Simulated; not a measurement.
# States across Ru/BeO/Os

The density of states of Ru/BeO/Os, layer by layer along the current (PBE). Dotted lines bound the barrier, the dashed one is the Fermi level; the scale's end colour stands for higher values too. The parts are Ru hcp (0001), BeO zinc blende (111) and Os hcp (0001). To fit on one net, parts of the stack are strained in the plane by up to 1.4 %. Spin–orbit coupling is left out. The stack stands between vacuum, so its outermost layers are free surfaces. The barrier is polar; its O face lies on the left electrode.

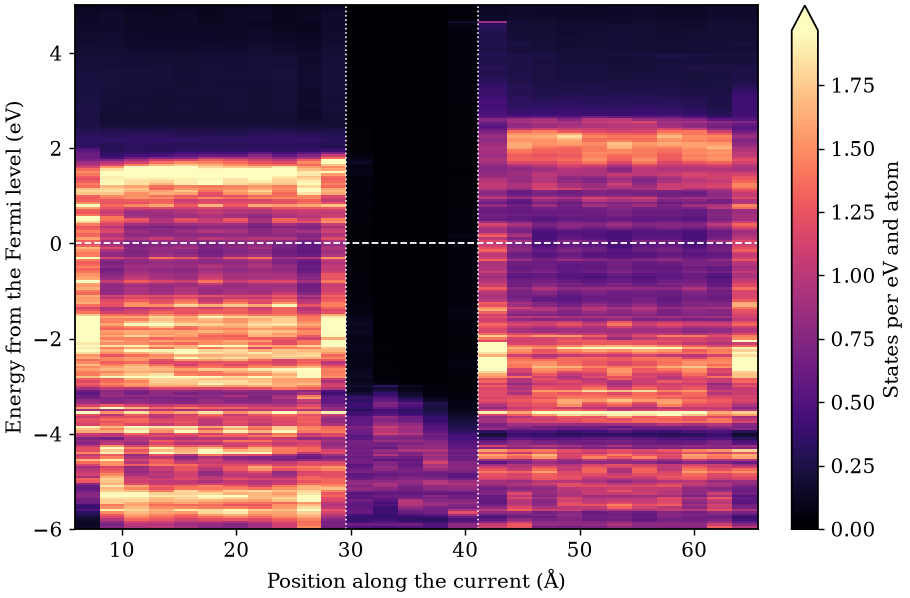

Within 0.15 eV of the Fermi level the layers inside the left electrode have 0.64 to 1.0 states per eV and atom and those inside the right one 0.46 to 0.76; the barrier's first layer has 0.021 (Be/O), its last one 0.049 (Be/O), and those between them 0.00016 to 0.00093. States of a metal reach a little way into an insulator beside it; here few of them are left in the middle.

Unless a measurement is named, the values are calculated.

Measured cost: 4 min on 4 threads of Arm Neoverse V1, shared host (SCF, transmission and DOS, PBE, Be5Os11Ru11O5, 32 atoms, k-mesh 12×12×1, cutoff 420 eV).
